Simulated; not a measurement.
# SiH4S2: molecular dynamics (part 1 of 3)

System: SiH4S2.
Method: RKS PBE-D4/def2-TZVP.

It belongs to a series of runs on one base structure; here: dynamics from the highest image of the converged band.

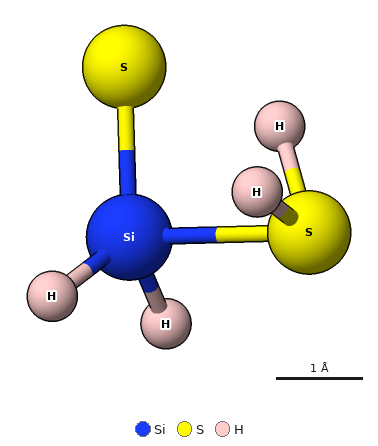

Figure 1. The structure as given in the input (ball-and-stick view, seen at a tilt).

**Summary**

- outcome: finished
- mean temperature over the second half: 299 K
- trajectory: 200 steps, 100 fs
- ensemble: nve
- temperature in the input: 300.0 K
- time step: 0.5 fs
- potential energy (last step): −29601.2977 eV
- mean-field energy (last step): −29601.1232 eV
- largest force (length of the vector) (last step): 1.167 eV/Å
- hardware: 4 threads of Arm Neoverse N1, 16 GiB of memory available, shared host
- wall time: 5.2 min (CPU time 19 min)
- peak memory: 0.17 GiB

**Notes**

So short a trajectory is not equilibrated.

**Input file**
```yaml
crystal:
  periodic: [false, false, false]
  atoms:
    - { symbol: Si, position_ang: [-0.527201, -0.187865, 0.719063] }
    - { symbol: S, position_ang: [1.029447, -0.496107, -1.098261] }
    - { symbol: S, position_ang: [-1.541455, 1.326445, -0.142884] }
    - { symbol: H, position_ang: [-0.083179, 0.393098, -1.390179] }
    - { symbol: H, position_ang: [-1.039684, -1.595792, 0.737869] }
    - { symbol: H, position_ang: [0.399286, -0.015094, 1.8851] }
    - { symbol: H, position_ang: [1.762886, 0.575316, -0.710606] }
basis:
  gaussian: { orbitals: def2-TZVP }
hamiltonian:
  xc: pbe
  dispersion: d4
md:
  timestep: 0.5
  n_steps: 200
  ensemble: nve
  temperature: 300.0
  initial_velocities: maxwell_boltzmann
  seed: 11246
```

Run as:
```bash
dft run input.yaml --threads 4 --pin off --max-ram 5120MiB --backend cpu --events-out ev --progress --plain --runs-dir out
```

**Output**
```
Engine: dft, aarch64-unknown-linux-gnu
Functional definition: PBE
  parameter kappa = 0.804
  parameter beta = 0.06672455060314922
  exchange = pbe_x(kappa = kappa, mu = beta*pi^2/3)
  correlation = pbe_c(beta = beta)
950 factors; their error is unknown
mean field evaluation 1: about -29598.6164 eV, gradient 2.8e1 eV
mean field evaluation 2: about -29590.1437 eV, gradient 5.7e1 eV
mean field evaluation 4: about -29601.0483 eV, gradient 5.9e0 eV
mean field evaluation 8: about -29601.1452 eV, gradient 1.2e-1 eV
mean field evaluation 16: about -29601.1311 eV, gradient 1.0e-4 eV
mean field -29601.13112578 eV, -1087.8215045052 hartree, gradient 5.4e-5 eV, S^2 0.000000; 0 other end points of the search recorded, 0 dependent functions left out
the calculation of the forces begins
reference -29601.13116096 eV, -1087.8215057978 hartree; 25, 25 occupied and 110, 110 virtual orbitals, 950 factors
md step     0: t =     0.00 fs  T =   300.0 K  F+E_penalty+E_count = -29601.31326508 eV  E_kin = 0.193890 eV  conserved = -29601.11937509 eV  (28 SCF iters)
these checks for a lower state are left out or cut short: starts, cluster_reference, orbital_swaps, neighbouring_geometries, increment
950 factors; their error is unknown
mean field -29601.12931810 eV, -1087.8214380739 hartree, gradient 1.4e-5 eV, S^2 0.000000; 0 other end points of the search recorded, 0 dependent functions left out
the calculation of the forces begins
reference -29601.12935326 eV, -1087.8214393664 hartree; 25, 25 occupied and 110, 110 virtual orbitals, 950 factors
md step     1: t =     0.50 fs  T =   297.4 K  F+E_penalty+E_count = -29601.31158684 eV  E_kin = 0.192218 eV  conserved = -29601.11936845 eV  (31 SCF iters)
[... from here on the SCF iterations and repeated set-up lines of each step are left out, up to the last step ...]
md step     2: t =     1.00 fs  T =   290.0 K  F+E_penalty+E_count = -29601.30675273 eV  E_kin = 0.187419 eV  conserved = -29601.11933392 eV  (31 SCF iters)
md step     3: t =     1.50 fs  T =   278.6 K  F+E_penalty+E_count = -29601.29933618 eV  E_kin = 0.180060 eV  conserved = -29601.11927650 eV  (31 SCF iters)
md step     4: t =     2.00 fs  T =   264.7 K  F+E_penalty+E_count = -29601.29026613 eV  E_kin = 0.171060 eV  conserved = -29601.11920590 eV  (31 SCF iters)
md step     5: t =     2.50 fs  T =   249.9 K  F+E_penalty+E_count = -29601.28067248 eV  E_kin = 0.161538 eV  conserved = -29601.11913497 eV  (31 SCF iters)
md step     6: t =     3.00 fs  T =   236.1 K  F+E_penalty+E_count = -29601.27168436 eV  E_kin = 0.152607 eV  conserved = -29601.11907703 eV  (31 SCF iters)
md step     7: t =     3.50 fs  T =   224.6 K  F+E_penalty+E_count = -29601.26422070 eV  E_kin = 0.145177 eV  conserved = -29601.11904322 eV  (31 SCF iters)
md step     8: t =     4.00 fs  T =   216.3 K  F+E_penalty+E_count = -29601.25881841 eV  E_kin = 0.139779 eV  conserved = -29601.11903930 eV  (31 SCF iters)
md step     9: t =     4.50 fs  T =   211.2 K  F+E_penalty+E_count = -29601.25554129 eV  E_kin = 0.136477 eV  conserved = -29601.11906455 eV  (30 SCF iters)
md step    10: t =     5.00 fs  T =   208.7 K  F+E_penalty+E_count = -29601.25399143 eV  E_kin = 0.134879 eV  conserved = -29601.11911198 eV  (31 SCF iters)
md step    11: t =     5.50 fs  T =   207.7 K  F+E_penalty+E_count = -29601.25341998 eV  E_kin = 0.134250 eV  conserved = -29601.11916977 eV  (31 SCF iters)
md step    12: t =     6.00 fs  T =   206.8 K  F+E_penalty+E_count = -29601.25290951 eV  E_kin = 0.133685 eV  conserved = -29601.11922481 eV  (31 SCF iters)
md step    13: t =     6.50 fs  T =   204.7 K  F+E_penalty+E_count = -29601.25158108 eV  E_kin = 0.132316 eV  conserved = -29601.11926525 eV  (31 SCF iters)
md step    14: t =     7.00 fs  T =   200.4 K  F+E_penalty+E_count = -29601.24878049 eV  E_kin = 0.129497 eV  conserved = -29601.11928315 eV  (31 SCF iters)
md step    15: t =     7.50 fs  T =   193.3 K  F+E_penalty+E_count = -29601.24420504 eV  E_kin = 0.124929 eV  conserved = -29601.11927565 eV  (31 SCF iters)
md step    16: t =     8.00 fs  T =   183.7 K  F+E_penalty+E_count = -29601.23795060 eV  E_kin = 0.118705 eV  conserved = -29601.11924530 eV  (31 SCF iters)
md step    17: t =     8.50 fs  T =   172.2 K  F+E_penalty+E_count = -29601.23047541 eV  E_kin = 0.111277 eV  conserved = -29601.11919875 eV  (31 SCF iters)
md step    18: t =     9.00 fs  T =   159.9 K  F+E_penalty+E_count = -29601.22249705 eV  E_kin = 0.103352 eV  conserved = -29601.11914534 eV  (29 SCF iters)
md step    19: t =     9.50 fs  T =   148.2 K  F+E_penalty+E_count = -29601.21484843 eV  E_kin = 0.095754 eV  conserved = -29601.11909465 eV  (31 SCF iters)
md step    20: t =    10.00 fs  T =   138.1 K  F+E_penalty+E_count = -29601.20832834 eV  E_kin = 0.089274 eV  conserved = -29601.11905441 eV  (30 SCF iters)
md step    21: t =    10.50 fs  T =   130.8 K  F+E_penalty+E_count = -29601.20357819 eV  E_kin = 0.084549 eV  conserved = -29601.11902927 eV  (30 SCF iters)
md step    22: t =    11.00 fs  T =   126.9 K  F+E_penalty+E_count = -29601.20100656 eV  E_kin = 0.081986 eV  conserved = -29601.11902048 eV  (31 SCF iters)
md step    23: t =    11.50 fs  T =   126.5 K  F+E_penalty+E_count = -29601.20076699 eV  E_kin = 0.081741 eV  conserved = -29601.11902643 eV  (30 SCF iters)
md step    24: t =    12.00 fs  T =   129.6 K  F+E_penalty+E_count = -29601.20278028 eV  E_kin = 0.083736 eV  conserved = -29601.11904390 eV  (31 SCF iters)
md step    25: t =    12.50 fs  T =   135.7 K  F+E_penalty+E_count = -29601.20678259 eV  E_kin = 0.087713 eV  conserved = -29601.11906937 eV  (31 SCF iters)
md step    26: t =    13.00 fs  T =   144.3 K  F+E_penalty+E_count = -29601.21238042 eV  E_kin = 0.093281 eV  conserved = -29601.11909979 eV  (31 SCF iters)
md step    27: t =    13.50 fs  T =   154.7 K  F+E_penalty+E_count = -29601.21910049 eV  E_kin = 0.099968 eV  conserved = -29601.11913266 eV  (31 SCF iters)
md step    28: t =    14.00 fs  T =   166.0 K  F+E_penalty+E_count = -29601.22643104 eV  E_kin = 0.107265 eV  conserved = -29601.11916581 eV  (31 SCF iters)
md step    29: t =    14.50 fs  T =   177.4 K  F+E_penalty+E_count = -29601.23385845 eV  E_kin = 0.114662 eV  conserved = -29601.11919688 eV  (30 SCF iters)
md step    30: t =    15.00 fs  T =   188.3 K  F+E_penalty+E_count = -29601.24090560 eV  E_kin = 0.121683 eV  conserved = -29601.11922307 eV  (31 SCF iters)
md step    31: t =    15.50 fs  T =   197.9 K  F+E_penalty+E_count = -29601.24717585 eV  E_kin = 0.127935 eV  conserved = -29601.11924124 eV  (31 SCF iters)
md step    32: t =    16.00 fs  T =   206.0 K  F+E_penalty+E_count = -29601.25240094 eV  E_kin = 0.133152 eV  conserved = -29601.11924852 eV  (31 SCF iters)
md step    33: t =    16.50 fs  T =   212.3 K  F+E_penalty+E_count = -29601.25648385 eV  E_kin = 0.137241 eV  conserved = -29601.11924326 eV  (31 SCF iters)
md step    34: t =    17.00 fs  T =   217.1 K  F+E_penalty+E_count = -29601.25952277 eV  E_kin = 0.140297 eV  conserved = -29601.11922556 eV  (31 SCF iters)
md step    35: t =    17.50 fs  T =   220.6 K  F+E_penalty+E_count = -29601.26180391 eV  E_kin = 0.142605 eV  conserved = -29601.11919844 eV  (31 SCF iters)
md step    36: t =    18.00 fs  T =   223.7 K  F+E_penalty+E_count = -29601.26375355 eV  E_kin = 0.144586 eV  conserved = -29601.11916736 eV  (31 SCF iters)
md step    37: t =    18.50 fs  T =   227.0 K  F+E_penalty+E_count = -29601.26585391 eV  E_kin = 0.146715 eV  conserved = -29601.11913899 eV  (29 SCF iters)
md step    38: t =    19.00 fs  T =   231.2 K  F+E_penalty+E_count = -29601.26853956 eV  E_kin = 0.149420 eV  conserved = -29601.11911982 eV  (30 SCF iters)
md step    39: t =    19.50 fs  T =   236.7 K  F+E_penalty+E_count = -29601.27209917 eV  E_kin = 0.152985 eV  conserved = -29601.11911420 eV  (30 SCF iters)
md step    40: t =    20.00 fs  T =   243.7 K  F+E_penalty+E_count = -29601.27660925 eV  E_kin = 0.157486 eV  conserved = -29601.11912334 eV  (30 SCF iters)
md step    41: t =    20.50 fs  T =   251.9 K  F+E_penalty+E_count = -29601.28191610 eV  E_kin = 0.162771 eV  conserved = -29601.11914526 eV  (29 SCF iters)
md step    42: t =    21.00 fs  T =   260.7 K  F+E_penalty+E_count = -29601.28766678 eV  E_kin = 0.168491 eV  conserved = -29601.11917551 eV  (30 SCF iters)
md step    43: t =    21.50 fs  T =   269.5 K  F+E_penalty+E_count = -29601.29337684 eV  E_kin = 0.174168 eV  conserved = -29601.11920882 eV  (30 SCF iters)
md step    44: t =    22.00 fs  T =   277.4 K  F+E_penalty+E_count = -29601.29851351 eV  E_kin = 0.179273 eV  conserved = -29601.11924005 eV  (30 SCF iters)
md step    45: t =    22.50 fs  T =   283.6 K  F+E_penalty+E_count = -29601.30257726 eV  E_kin = 0.183312 eV  conserved = -29601.11926497 eV  (30 SCF iters)
md step    46: t =    23.00 fs  T =   287.6 K  F+E_penalty+E_count = -29601.30517041 eV  E_kin = 0.185890 eV  conserved = -29601.11928039 eV  (30 SCF iters)
md step    47: t =    23.50 fs  T =   289.0 K  F+E_penalty+E_count = -29601.30604985 eV  E_kin = 0.186766 eV  conserved = -29601.11928405 eV  (29 SCF iters)
md step    48: t =    24.00 fs  T =   287.6 K  F+E_penalty+E_count = -29601.30516409 eV  E_kin = 0.185889 eV  conserved = -29601.11927469 eV  (30 SCF iters)
md step    49: t =    24.50 fs  T =   283.8 K  F+E_penalty+E_count = -29601.30267326 eV  E_kin = 0.183421 eV  conserved = -29601.11925234 eV  (30 SCF iters)
md step    50: t =    25.00 fs  T =   278.1 K  F+E_penalty+E_count = -29601.29894819 eV  E_kin = 0.179730 eV  conserved = -29601.11921856 eV  (30 SCF iters)
md step    51: t =    25.50 fs  T =   271.3 K  F+E_penalty+E_count = -29601.29454321 eV  E_kin = 0.175366 eV  conserved = -29601.11917678 eV  (30 SCF iters)
md step    52: t =    26.00 fs  T =   264.6 K  F+E_penalty+E_count = -29601.29013962 eV  E_kin = 0.171008 eV  conserved = -29601.11913203 eV  (30 SCF iters)
md step    53: t =    26.50 fs  T =   259.0 K  F+E_penalty+E_count = -29601.28646302 eV  E_kin = 0.167372 eV  conserved = -29601.11909068 eV  (31 SCF iters)
md step    54: t =    27.00 fs  T =   255.5 K  F+E_penalty+E_count = -29601.28418266 eV  E_kin = 0.165124 eV  conserved = -29601.11905907 eV  (31 SCF iters)
md step    55: t =    27.50 fs  T =   254.9 K  F+E_penalty+E_count = -29601.28380832 eV  E_kin = 0.164765 eV  conserved = -29601.11904290 eV  (31 SCF iters)
md step    56: t =    28.00 fs  T =   257.7 K  F+E_penalty+E_count = -29601.28559984 eV  E_kin = 0.166554 eV  conserved = -29601.11904601 eV  (31 SCF iters)
md step    57: t =    28.50 fs  T =   263.7 K  F+E_penalty+E_count = -29601.28950629 eV  E_kin = 0.170437 eV  conserved = -29601.11906970 eV  (28 SCF iters)
md step    58: t =    29.00 fs  T =   272.4 K  F+E_penalty+E_count = -29601.29514730 eV  E_kin = 0.176035 eV  conserved = -29601.11911188 eV  (30 SCF iters)
md step    59: t =    29.50 fs  T =   282.7 K  F+E_penalty+E_count = -29601.30184634 eV  E_kin = 0.182679 eV  conserved = -29601.11916727 eV  (31 SCF iters)
md step    60: t =    30.00 fs  T =   293.2 K  F+E_penalty+E_count = -29601.30871699 eV  E_kin = 0.189489 eV  conserved = -29601.11922755 eV  (31 SCF iters)
md step    61: t =    30.50 fs  T =   302.5 K  F+E_penalty+E_count = -29601.31479661 eV  E_kin = 0.195514 eV  conserved = -29601.11928235 eV  (30 SCF iters)
md step    62: t =    31.00 fs  T =   309.3 K  F+E_penalty+E_count = -29601.31921108 eV  E_kin = 0.199890 eV  conserved = -29601.11932093 eV  (30 SCF iters)
md step    63: t =    31.50 fs  T =   312.6 K  F+E_penalty+E_count = -29601.32134366 eV  E_kin = 0.202009 eV  conserved = -29601.11933444 eV  (30 SCF iters)
md step    64: t =    32.00 fs  T =   312.0 K  F+E_penalty+E_count = -29601.32097314 eV  E_kin = 0.201655 eV  conserved = -29601.11931826 eV  (30 SCF iters)
md step    65: t =    32.50 fs  T =   308.0 K  F+E_penalty+E_count = -29601.31834449 eV  E_kin = 0.199071 eV  conserved = -29601.11927380 eV  (30 SCF iters)
md step    66: t =    33.00 fs  T =   301.6 K  F+E_penalty+E_count = -29601.31414410 eV  E_kin = 0.194935 eV  conserved = -29601.11920931 eV  (30 SCF iters)
md step    67: t =    33.50 fs  T =   294.3 K  F+E_penalty+E_count = -29601.30937075 eV  E_kin = 0.190232 eV  conserved = -29601.11913849 eV  (30 SCF iters)
md step    68: t =    34.00 fs  T =   287.9 K  F+E_penalty+E_count = -29601.30512306 eV  E_kin = 0.186046 eV  conserved = -29601.11907741 eV  (30 SCF iters)
md step    69: t =    34.50 fs  T =   283.6 K  F+E_penalty+E_count = -29601.30235124 eV  E_kin = 0.183311 eV  conserved = -29601.11904036 eV  (30 SCF iters)
md step    70: t =    35.00 fs  T =   282.5 K  F+E_penalty+E_count = -29601.30163732 eV  E_kin = 0.182602 eV  conserved = -29601.11903570 eV  (30 SCF iters)
md step    71: t =    35.50 fs  T =   284.7 K  F+E_penalty+E_count = -29601.30306484 eV  E_kin = 0.184001 eV  conserved = -29601.11906380 eV  (30 SCF iters)
md step    72: t =    36.00 fs  T =   289.5 K  F+E_penalty+E_count = -29601.30621283 eV  E_kin = 0.187096 eV  conserved = -29601.11911697 eV  (31 SCF iters)
md step    73: t =    36.50 fs  T =   295.7 K  F+E_penalty+E_count = -29601.31027326 eV  E_kin = 0.191091 eV  conserved = -29601.11918188 eV  (30 SCF iters)
md step    74: t =    37.00 fs  T =   301.7 K  F+E_penalty+E_count = -29601.31425530 eV  E_kin = 0.195012 eV  conserved = -29601.11924344 eV  (30 SCF iters)
md step    75: t =    37.50 fs  T =   306.2 K  F+E_penalty+E_count = -29601.31721794 eV  E_kin = 0.197929 eV  conserved = -29601.11928868 eV  (30 SCF iters)
md step    76: t =    38.00 fs  T =   308.2 K  F+E_penalty+E_count = -29601.31847189 eV  E_kin = 0.199162 eV  conserved = -29601.11930945 eV  (29 SCF iters)
md step    77: t =    38.50 fs  T =   307.0 K  F+E_penalty+E_count = -29601.31770721 eV  E_kin = 0.198404 eV  conserved = -29601.11930359 eV  (30 SCF iters)
md step    78: t =    39.00 fs  T =   302.9 K  F+E_penalty+E_count = -29601.31502877 eV  E_kin = 0.195754 eV  conserved = -29601.11927455 eV  (30 SCF iters)
md step    79: t =    39.50 fs  T =   296.6 K  F+E_penalty+E_count = -29601.31090543 eV  E_kin = 0.191676 eV  conserved = -29601.11922951 eV  (30 SCF iters)
md step    80: t =    40.00 fs  T =   289.2 K  F+E_penalty+E_count = -29601.30605744 eV  E_kin = 0.186880 eV  conserved = -29601.11917762 eV  (30 SCF iters)
md step    81: t =    40.50 fs  T =   281.9 K  F+E_penalty+E_count = -29601.30131274 eV  E_kin = 0.182185 eV  conserved = -29601.11912805 eV  (30 SCF iters)
md step    82: t =    41.00 fs  T =   276.0 K  F+E_penalty+E_count = -29601.29746213 eV  E_kin = 0.178374 eV  conserved = -29601.11908835 eV  (30 SCF iters)
md step    83: t =    41.50 fs  T =   272.4 K  F+E_penalty+E_count = -29601.29513799 eV  E_kin = 0.176074 eV  conserved = -29601.11906362 eV  (30 SCF iters)
md step    84: t =    42.00 fs  T =   271.8 K  F+E_penalty+E_count = -29601.29473218 eV  E_kin = 0.175676 eV  conserved = -29601.11905611 eV  (29 SCF iters)
md step    85: t =    42.50 fs  T =   274.3 K  F+E_penalty+E_count = -29601.29636052 eV  E_kin = 0.177296 eV  conserved = -29601.11906498 eV  (30 SCF iters)
md step    86: t =    43.00 fs  T =   279.7 K  F+E_penalty+E_count = -29601.29987538 eV  E_kin = 0.180789 eV  conserved = -29601.11908685 eV  (29 SCF iters)
md step    87: t =    43.50 fs  T =   287.5 K  F+E_penalty+E_count = -29601.30491910 eV  E_kin = 0.185803 eV  conserved = -29601.11911659 eV  (30 SCF iters)
md step    88: t =    44.00 fs  T =   296.9 K  F+E_penalty+E_count = -29601.31100562 eV  E_kin = 0.191857 eV  conserved = -29601.11914845 eV  (30 SCF iters)
md step    89: t =    44.50 fs  T =   307.0 K  F+E_penalty+E_count = -29601.31761245 eV  E_kin = 0.198435 eV  conserved = -29601.11917746 eV  (30 SCF iters)
md step    90: t =    45.00 fs  T =   317.3 K  F+E_penalty+E_count = -29601.32426146 eV  E_kin = 0.205061 eV  conserved = -29601.11920024 eV  (30 SCF iters)
md step    91: t =    45.50 fs  T =   327.0 K  F+E_penalty+E_count = -29601.33057198 eV  E_kin = 0.211356 eV  conserved = -29601.11921605 eV  (29 SCF iters)
md step    92: t =    46.00 fs  T =   335.8 K  F+E_penalty+E_count = -29601.33627575 eV  E_kin = 0.217049 eV  conserved = -29601.11922628 eV  (30 SCF iters)
md step    93: t =    46.50 fs  T =   343.4 K  F+E_penalty+E_count = -29601.34119902 eV  E_kin = 0.221966 eV  conserved = -29601.11923314 eV  (30 SCF iters)
md step    94: t =    47.00 fs  T =   349.7 K  F+E_penalty+E_count = -29601.34522947 eV  E_kin = 0.225991 eV  conserved = -29601.11923840 eV  (30 SCF iters)
md step    95: t =    47.50 fs  T =   354.4 K  F+E_penalty+E_count = -29601.34829024 eV  E_kin = 0.229048 eV  conserved = -29601.11924214 eV  (30 SCF iters)
md step    96: t =    48.00 fs  T =   357.6 K  F+E_penalty+E_count = -29601.35033815 eV  E_kin = 0.231096 eV  conserved = -29601.11924262 eV  (29 SCF iters)
md step    97: t =    48.50 fs  T =   359.2 K  F+E_penalty+E_count = -29601.35138814 eV  E_kin = 0.232151 eV  conserved = -29601.11923736 eV  (30 SCF iters)
md step    98: t =    49.00 fs  T =   359.5 K  F+E_penalty+E_count = -29601.35154786 eV  E_kin = 0.232323 eV  conserved = -29601.11922483 eV  (30 SCF iters)
md step    99: t =    49.50 fs  T =   358.7 K  F+E_penalty+E_count = -29601.35103806 eV  E_kin = 0.231832 eV  conserved = -29601.11920589 eV  (30 SCF iters)
md step   100: t =    50.00 fs  T =   357.4 K  F+E_penalty+E_count = -29601.35017760 eV  E_kin = 0.230994 eV  conserved = -29601.11918398 eV  (29 SCF iters)
md step   101: t =    50.50 fs  T =   356.1 K  F+E_penalty+E_count = -29601.34932854 eV  E_kin = 0.230164 eV  conserved = -29601.11916448 eV  (30 SCF iters)
md step   102: t =    51.00 fs  T =   355.3 K  F+E_penalty+E_count = -29601.34881451 eV  E_kin = 0.229662 eV  conserved = -29601.11915253 eV  (30 SCF iters)
md step   103: t =    51.50 fs  T =   355.4 K  F+E_penalty+E_count = -29601.34884086 eV  E_kin = 0.229689 eV  conserved = -29601.11915138 eV  (29 SCF iters)
md step   104: t =    52.00 fs  T =   356.3 K  F+E_penalty+E_count = -29601.34944293 eV  E_kin = 0.230282 eV  conserved = -29601.11916133 eV  (29 SCF iters)
md step   105: t =    52.50 fs  T =   357.9 K  F+E_penalty+E_count = -29601.35047832 eV  E_kin = 0.231298 eV  conserved = -29601.11917993 eV  (30 SCF iters)
```
